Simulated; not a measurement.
```xyz
7
charge 1, multiplicity 1
C    -0.4240    0.3159   -0.8099
C     0.4424   -1.8832    2.0047
I     0.9325   -0.3626    0.7669
H    -0.6346   -0.5863   -1.3810
H    -1.2906    0.7172   -0.2900
H     1.0510    1.2158    1.3738
H     0.1501    1.0608   -1.3596
```

What structure does this define?

The species is C₂H₄I⁺. The point group is C1. Coordination: 1 C tetrahedral; 1 I trigonal pyramidal.

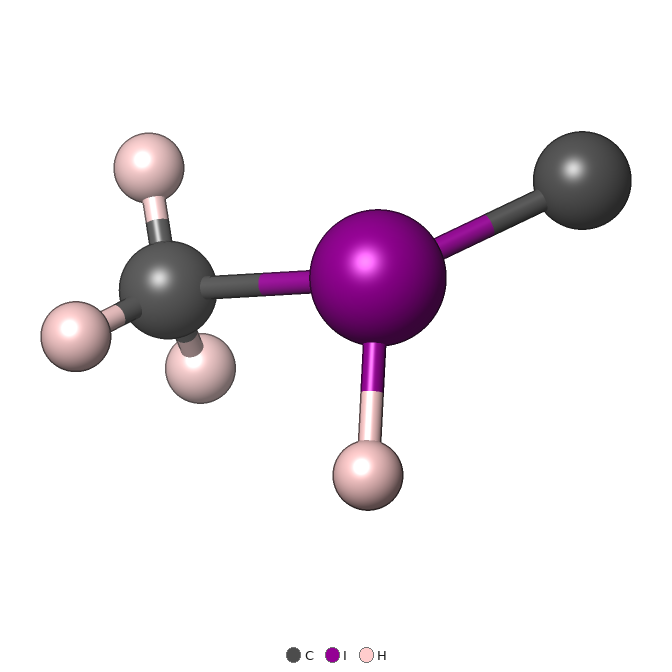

(Drawn from a calculation with the program.)

Cost: the PBE-D4/def2-TZVPP run behind this (7 atoms in its input) took 2.1 s of wall time on 2 threads of Arm Neoverse V2. The host was shared with other jobs. The program was a development build.
